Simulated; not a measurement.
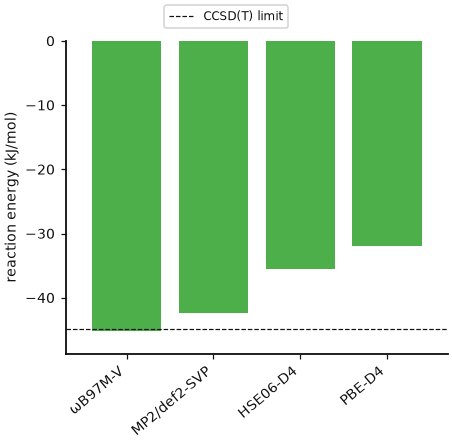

Electronic reaction energy of Si₄H₁₀ ([SiH3][SiH2][SiH2][SiH3]) + BH₃Se (B[SeH]) → BSi₂H₇Se (B[Se][SiH2][SiH3]) + Si₂H₆ ([SiH3][SiH3]) (SMILES in brackets) at several levels (functionals in def2-TZVPP unless a basis is named), isolated molecules at PBE0-D4 triple-zeta geometries, minima by their frequencies, no zero-point or thermal terms. The line is frozen-core CCSD(T) at the basis limit (MP2 extrapolated from triple and quadruple zeta, plus CCSD(T) less MP2 in a smaller set). The distance of MP2/def2-SVP to the limit includes basis error.

### What range do the values span, the line included?

From −45.1 kJ/mol (ωB97M-V) to −31.9 kJ/mol (PBE-D4).

### Which level comes closest to the line (CCSD(T) limit), and which misses most?

Closest ωB97M-V (−45.1 kJ/mol), against −44.9 kJ/mol; farthest PBE-D4 (−31.9 kJ/mol).

Note: no scalar relativity up to krypton; outer-core shells are correlated without core-valence functions, which makes the correlated values less sure; one conformer of each flexible molecule.
